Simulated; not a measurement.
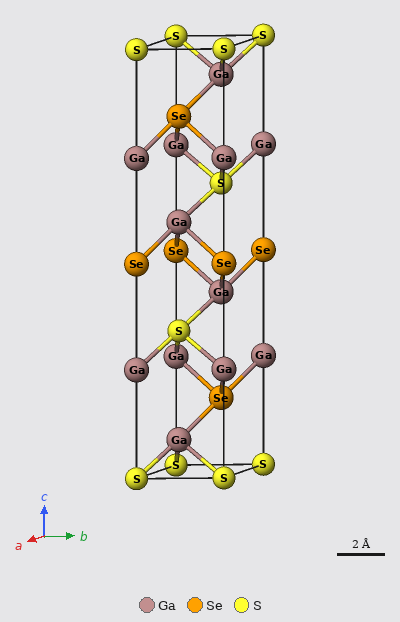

Fig. 1: The input geometry (ball-and-stick view of the cell 3 times as large as that of the calculation, set on its symmetry axes, seen slightly off an axis). Near neighbours in the crystal (not all of them lie inside the picture): Ga has 3 S at 2.63 Å and 3 Se at 2.70 Å; Se has 6 Ga at 2.70 Å; S has 6 Ga at 2.63 Å.

**Single-point calculation of Ga2SeS**

The run: single-point calculation of Ga2SeS (R-3m, 4 atoms in the cell). Method and program: DFT, r2SCAN+rVV10, plane waves, PAW, no spin polarisation.

The structure was built on a prototype by a generator; it need not be a known phase. The geometry comes from this level: r2scan-rvv10.

## Input file
```yaml
crystal:
  lattice:
    - [1.8742493488, 1.0820983661, 6.2214615941]
    - [-1.8742493488, 1.0820983661, 6.2214615941]
    - [0.0, -2.1641967321, 6.2214615941]
  atoms:
    - { symbol: Ga, position: [0.7465195106, 0.7465195106, 0.7465195106] }
    - { symbol: Ga, position: [0.2534804894, 0.2534804894, 0.2534804894] }
    - { symbol: Se, position: [0.5, 0.5, 0.5] }
    - { symbol: S, position: [0.0, 0.0, 0.0] }
kpoints:
  mp_grid: { grid: [10, 10, 10] }
  band_path:
    path:
      - [0.0, 0.0, 0.0]
      - [0.5, 0.5, 0.5]
      - [0.8131655868, 0.1868344132, 0.5]
      - [0.5, -0.1868344132, 0.1868344132]
      - [0.5, 0.0, 0.0]
      - [0.3434172066, -0.3434172066, 0.0]
      - [0.6565827934, 0.0, 0.3434172066]
      - [0.5, 0.0, 0.5]
    npoints: 1
hamiltonian:
  xc: r2scan
  dispersion: rvv10
scf:
  occupations: { method: fermi_dirac, width: 0.03 }
  n_extra_bands: 5
output:
  forces: true
  stress: true
  eigenvalues: true
```

Machine: 2 threads of Arm Neoverse V1, 24 GiB of memory available, shared host.

Launch command:
```bash
dft run input.yaml --threads 2 --pin off --max-ram 2211MiB --backend cpu --events-out ev --progress --plain --runs-dir out
```

## Output
```
basis.fft_grid_basis auto: the FFT boxes are laid along the combinations [[1, 0, -1], [0, 1, -1], [0, 0, 1]] of the cell's own vectors, 3.748, 3.748 and 6.587 Å long. The dense box has 32×32×54 points. Along the cell's own vectors, as sized, it would have 54×54×54, 2.85 times as many. Of the 12 symmetry operations that the crystal satisfies within crystal.symmetry.tolerance (time reversal apart; of a slab, those that keep its plane) the dense box along the cell's own vectors carries 12, and the one as laid loses 8 of those. basis.fft_grid_basis: typed keeps the cell's own vectors: state it where this run's energies or levels are differenced outside the engine with another run's, or held beside a run that keeps those vectors.
scf.n_extra_bands = 5 over 24 filled bands (N_el = 48.0): the run solves 29 bands
Engine: dft, aarch64-unknown-linux-gnu
Pseudopotentials: kind: paw
Pseudopotential: Ga, paw, valence charge 13, recommended cutoff 500 eV (meta_gga), Ga.paw
Pseudopotential: Se, paw, valence charge 16, recommended cutoff 500 eV (meta_gga), Se.paw
Pseudopotential: S, paw, valence charge 6, recommended cutoff 500 eV (meta_gga), S.paw
Functional definition: r2SCAN+rVV10
  parameter k0 = 0.174
  parameter k1 = 0.065
  parameter a1 = 4.9479
  exchange = r2scan_x(k0 = k0, k1 = k1, a1 = a1)
  correlation = r2scan_c + rvv10(11.95, 0.0093)
Crystal: 4 atoms, lattice volume = 75.707 Å³
Basis set: ecut = 500 eV, 1925 PW (Γ), FFT grids on a1−a3, a2−a3, a3, exchange–correlation on 128×128×216 points (64 copies of the dense FFT grid, shifted against one another)
Bands: 29, of which v1, the nominal top of the filled ones, is band 24 counted from 1 (23 counted from 0)
Symmetry: 12 space group operations
Space group: R-3m (ITA 166), of the structure as read, at distance tolerance 4.2e-5 Å
k-points: 116 of 1000
Non-local potential: Ga, projectors of the file, l = 0: 2, l = 1: 2, l = 2: 3, l = 3: 1
Non-local potential: Se, projectors of the file, l = 0: 2, l = 1: 2, l = 2: 3, l = 3: 1
Non-local potential: S, projectors of the file, l = 0: 2, l = 1: 2, l = 2: 2
PAW form: soft (Blöchl's): semilocal exchange-correlation on the pseudo side does not see the compensation charge
rVV10 density: all electrons in the spheres
PAW frozen core: Ga, regenerated for the run's functional (the file was generated under x = pbe(κ = 0.804, μ = 0.2195149727645171), c = pbe(β = 0.06672455060314922))
PAW frozen core: Se, regenerated for the run's functional (the file was generated under x = pbe(κ = 0.804, μ = 0.2195149727645171), c = pbe(β = 0.06672455060314922))
PAW frozen core: S, regenerated for the run's functional (the file was generated under x = pbe(κ = 0.804, μ = 0.2195149727645171), c = pbe(β = 0.06672455060314922))
PAW one-centre angular grid: Ga, 590 points (default); XC on 160 Gauss nodes
PAW one-centre angular grid: Se, 590 points (default); XC on 160 Gauss nodes
PAW one-centre angular grid: S, 302 points (default); XC on 160 Gauss nodes
Initial density: superposition of atomic densities (neutral atoms: chi_scale 0, normalization atom), corrected by the library's trained network
Initial wavefunctions: pseudopotential atomic-orbital guess
Functional: x = r2scan, c = r2scan + rvv10(b = 11.95, C = 0.0093); τ floored in thin density (d = 2e-4 eV/Å³)
SCF iter   1: F=—  HF=-13961.929645 eV  |F-HF|=—  |Δ(HF+E_count)|=         —  Δρ=8.03e-3  dr2=2.43e-2  dr2_τ=4.51e-3  ethr=1.77e-3  ⟨swp⟩=5.6  Hψ=13826  notcnv=0
preconditioner: auto → Kerker (q_TF=auto, 2.529 Å⁻¹)  [metal: Δε(μ)=0.015 eV  Ē_g=15.031 eV  σ=0.030 eV  W_gap=0.12  n_scr=22 (ndim 8)  ℏωp=26.3 eV  f_vac=0.000  D(μ)=1.35/eV (n_scr^D=2)]
SCF iter   2: F=—  HF=-13961.972776 eV  |F-HF|=—  |Δ(HF+E_count)|=   4.31e-2  Δρ=2.99e-3  dr2=4.79e-3  dr2_τ=1.84e-4  ethr=5.05e-5  ⟨swp⟩=2.0  Hψ=7029  notcnv=0  defer=48
SCF iter   3: F=—  HF=-13961.972697 eV  |F-HF|=—  |Δ(HF+E_count)|=   7.90e-5  Δρ=2.09e-3  dr2=2.08e-3  dr2_τ=2.98e-5  ethr=9.99e-6  ⟨swp⟩=2.0  Hψ=4453  notcnv=0  defer=48
SCF iter   4: F=—  HF=-13961.972713 eV  |F-HF|=—  |Δ(HF+E_count)|=   1.58e-5  Δρ=3.66e-4  dr2=8.37e-5  dr2_τ=5.32e-6  ethr=4.33e-6  ⟨swp⟩=2.9  Hψ=5548  notcnv=0  defer=48
SCF iter   5: F=—  HF=-13961.972742 eV  |F-HF|=—  |Δ(HF+E_count)|=   2.99e-5  Δρ=1.41e-4  dr2=1.07e-5  dr2_τ=3.55e-7  ethr=1.74e-7  ⟨swp⟩=2.0  Hψ=6100  notcnv=0  defer=48
SCF iter   6: F=—  HF=-13961.972744 eV  |F-HF|=—  |Δ(HF+E_count)|=   1.69e-6  Δρ=4.08e-5  dr2=1.66e-6  dr2_τ=7.99e-8  ethr=2.24e-8  ⟨swp⟩=2.0  Hψ=6098  notcnv=0  defer=48
SCF iter   7: F=-13961.972744 eV  HF=-13961.972744 eV  |F-HF|=4.46e-8  |Δ(HF+E_count)|=   1.17e-7  Δρ=1.19e-5  dr2=9.34e-8  dr2_τ=4.25e-9  ethr=2.08e-10  ⟨swp⟩=4.6  Hψ=15526  notcnv=0
SCF 1 converged in 7 iterations: F = -13961.972744 eV  dr2 = 9.34e-8
  greatest PAW one-centre occupation: 1.000 electrons in one spin orbital (limit 2), on the Se atom at site 2 (counted from 0), in its partial waves of l = 2
NSCF: frozen V_eff on 8 k-points
SCF converged after 7 iterations
Free energy (F): -13961.972744 eV
Harris-Foulkes:  -13961.972744 eV  (|F-HF|=4.46e-8)
Internal energy: -13961.968701 eV  (E = F + TS)
E sigma→0 (E₀):  -13961.970723 eV
Entropy (-TS):   -0.004043 eV (-1.011 meV/atom)
Fermi energy:    9.970823 eV
--- Per-component energies (eV) ---
  E_band       = -451.177762
  E_kinetic    = 454.271882
  E_local      = -6268.671651  (includes V_loc(G=0)·N_el)
  E_nonlocal   = 285.259093
  E_hartree    = 3011.675338
  E_xc         = -310.653976
  E_vxc        = -317.954223  (∫ρ·V_xc dr)
  E_paw        = -6539.273326  (= ΣΔE_a)
  E_vpaw       = -643.142688  (= ΣTr[D̂ρ^β])
  E_aug_tail   = -0.000230  (compensation charges beyond the density's cutoff)
  E_vtau       = 15.711881  (kinetic-family band-sum trace: ∫τ·v_τ [+ j·A + Jᵃ·Aᵃ] dr)
  E_ewald      = -4591.395154
  E_core_change = -3.180677  (= ΣΔE_core)
  E_smearing   = -0.004043  (= −TS)
  E_closure    = -0.000000  (closes the sum)
  Σ components = -13961.972744   (vs F -13961.972744, Δ=0.00e0)
--- Forces (eV/Å), atoms counted from 1 ---
  atom   1  Ga     0.00000000     0.00000000     0.04738952
  atom   2  Ga     0.00000000    -0.00000000    -0.04738952
  atom   3  Se     0.00000000     0.00000000     0.00000000
  atom   4  S      0.00000000     0.00000000     0.00000000
  max |Σ_I F_I| component: 1.16e-18 eV/Å
--- Stress (GPa, compression-positive) ---
       -0.141620       0.000000      -0.000000
        0.000000      -0.141620      -0.000000
       -0.000000      -0.000000      -1.044571
  P = ⅓ Tr σ = -0.4426 GPa (-4.426 kbar)
--- Band table (eV; the first three rows and the last of 116) ---
  k-point 0: bands = ["-39.2693", "-39.2670", "-39.2670", "-39.2491", "-39.2491", "-6.0563", "-5.8813", "-5.8813", "-5.8430", "-5.8430", "-5.8321", "-5.8248", "-5.8237", "-5.8237", "-5.7904", "-5.7904", "-4.5042", "1.0501", "7.0951", "7.0951", "7.2947", "7.7658", "8.0043", "8.0043", "11.6242", "12.6100", "12.6100", "13.1717", "16.7065"]
  k-point 1: bands = ["-39.2692", "-39.2670", "-39.2670", "-39.2491", "-39.2490", "-5.9659", "-5.9235", "-5.8777", "-5.8427", "-5.8391", "-5.8290", "-5.8246", "-5.8210", "-5.8196", "-5.7976", "-5.7903", "-4.3898", "1.1942", "5.9767", "6.9071", "6.9627", "7.2552", "7.8303", "9.1693", "11.2516", "12.3857", "12.9444", "14.8495", "15.5587"]
  k-point 2: bands = ["-39.2691", "-39.2671", "-39.2670", "-39.2491", "-39.2488", "-6.0190", "-5.9284", "-5.8692", "-5.8433", "-5.8282", "-5.8215", "-5.8171", "-5.8125", "-5.8048", "-5.7895", "-5.5816", "-4.1231", "1.6110", "4.6076", "5.4049", "6.6486", "7.0992", "7.4442", "10.0767", "10.4408", "13.5265", "13.7287", "13.7389", "15.4401"]
  k-point 115: bands = ["-39.2693", "-39.2670", "-39.2670", "-39.2491", "-39.2491", "-5.8650", "-5.8650", "-5.8581", "-5.8581", "-5.8298", "-5.8287", "-5.8127", "-5.8127", "-5.8026", "-5.8026", "-5.4216", "-5.4132", "3.2993", "3.3571", "7.0764", "7.0764", "7.9567", "7.9567", "10.6983", "10.9238", "13.8963", "13.8963", "14.2565", "14.3831"]
```

## File bands.tsv
```
# k_distance	band_0	band_1	band_2	band_3	band_4	band_5	band_6	band_7	band_8	band_9	band_10	band_11	band_12	band_13	band_14	band_15	band_16	band_17	band_18	band_19	band_20	band_21	band_22	band_23	band_24	band_25	band_26	band_27	band_28
# fermi_ev = 9.970823
# lock_threshold_ev = 1e-6
# [0, 0, 0] at k_distance = 0.000000
# [0.5, 0.5, 0.5] at k_distance = 0.504961
# [0.8131655868, 0.1868344132, 0.5] at k_distance = 1.554809
# [0.5, -0.1868344132, 0.1868344132] at k_distance = 1.911236
# [0.5, 0, 0] at k_distance = 2.537574
# [0.3434172066, -0.3434172066, 0] at k_distance = 3.138025
# [0.6565827934, 0, 0.3434172066] at k_distance = 3.479719
# [0.5, 0, 0.5] at k_distance = 4.004643
# levels_relative_to = fermi_ev
# free_energy_ev = -13961.972744
# largest_residual_norms_ev = 5.184e-4 4.950e-4 7.230e-4 5.461e-4 8.203e-4 7.953e-4 7.765e-4 7.230e-4 6.798e-4 8.446e-4 6.757e-4 6.248e-4 7.525e-4 8.089e-4 8.358e-4 6.203e-4 1.708e-4 2.535e-4 5.499e-4 7.300e-4 5.460e-4 5.837e-4 9.559e-4 9.010e-4 1.986e-3 8.745e-4 1.118e-3 1.090e-3 2.055e-3
0.000000	-49.240100	-49.237832	-49.237832	-49.219934	-49.219934	-16.027117	-15.852125	-15.852125	-15.813841	-15.813841	-15.802939	-15.795635	-15.794518	-15.794518	-15.761216	-15.761216	-14.475019	-8.920756	-2.875757	-2.875757	-2.676120	-2.205027	-1.966540	-1.966540	1.653408	2.639142	2.639142	3.200871	6.735721
0.504961	-49.240100	-49.237832	-49.237832	-49.219934	-49.219934	-15.835853	-15.835853	-15.828908	-15.828908	-15.800603	-15.799477	-15.783510	-15.783510	-15.773427	-15.773427	-15.392430	-15.384012	-6.671562	-6.613691	-2.894403	-2.894403	-2.014146	-2.014146	0.727439	0.952930	3.925499	3.925499	4.285705	4.412247
1.554809	-49.239608	-49.238063	-49.238025	-49.219487	-49.219356	-16.094044	-16.053788	-15.833224	-15.825138	-15.794282	-15.793955	-15.775100	-15.770664	-15.754435	-15.754246	-13.772337	-13.723077	-7.817187	-7.728432	-5.748915	-5.576974	-4.042262	-3.771863	-0.741828	-0.726939	3.835983	3.897510	5.075208	5.927472
1.911236	-49.239608	-49.238063	-49.238025	-49.219487	-49.219356	-16.094044	-16.053788	-15.833224	-15.825138	-15.794282	-15.793955	-15.775100	-15.770664	-15.754435	-15.754246	-13.772337	-13.723077	-7.817187	-7.728432	-5.748915	-5.576974	-4.042262	-3.771863	-0.741828	-0.726939	3.835983	3.897510	5.075208	5.927472
2.537574	-49.239668	-49.238142	-49.237900	-49.219884	-49.219061	-16.091044	-16.047723	-15.826363	-15.816412	-15.805032	-15.799906	-15.768772	-15.764901	-15.756261	-15.752629	-13.973475	-13.931788	-7.917064	-7.680416	-5.056688	-4.802618	-3.981192	-3.303962	-1.236084	-1.221501	4.431876	4.490209	5.168287	5.234690
3.138025	-49.239605	-49.238055	-49.238035	-49.219454	-49.219384	-16.097812	-16.048388	-15.835623	-15.824925	-15.795260	-15.788053	-15.780630	-15.769932	-15.755209	-15.753659	-13.794900	-13.684332	-7.881457	-7.538719	-6.182703	-5.197693	-4.417109	-3.632890	-1.151132	0.138512	2.787194	4.733302	4.881444	6.148147
3.479719	-49.239605	-49.238055	-49.238035	-49.219454	-49.219384	-16.097812	-16.048388	-15.835623	-15.824925	-15.795260	-15.788053	-15.780630	-15.769932	-15.755209	-15.753659	-13.794900	-13.684332	-7.881457	-7.538719	-6.182703	-5.197693	-4.417109	-3.632890	-1.151132	0.138512	2.787194	4.733302	4.881444	6.148147
4.004643	-49.239668	-49.238142	-49.237900	-49.219884	-49.219061	-16.227932	-15.854589	-15.851553	-15.818643	-15.804022	-15.793205	-15.760801	-15.759844	-15.746147	-15.745921	-14.415526	-13.473661	-8.840393	-7.047346	-4.586644	-4.496609	-4.466338	-2.497988	-2.370318	1.443815	2.437936	2.563270	3.010501	3.361540
```

## Key numbers

```csv
quantity,value
outcome,converged
space group (tolerance 0.01 Å),R-3m (166)
electrons treated,48
free energy,−13961.9727 eV
Fermi energy,9.971 eV
band gap,none (metallic)
pressure,−0.44 GPa
largest force (length of the vector),0.047 eV/Å
wall time,23 s (CPU time 46 s)
peak memory,0.78 GiB
```
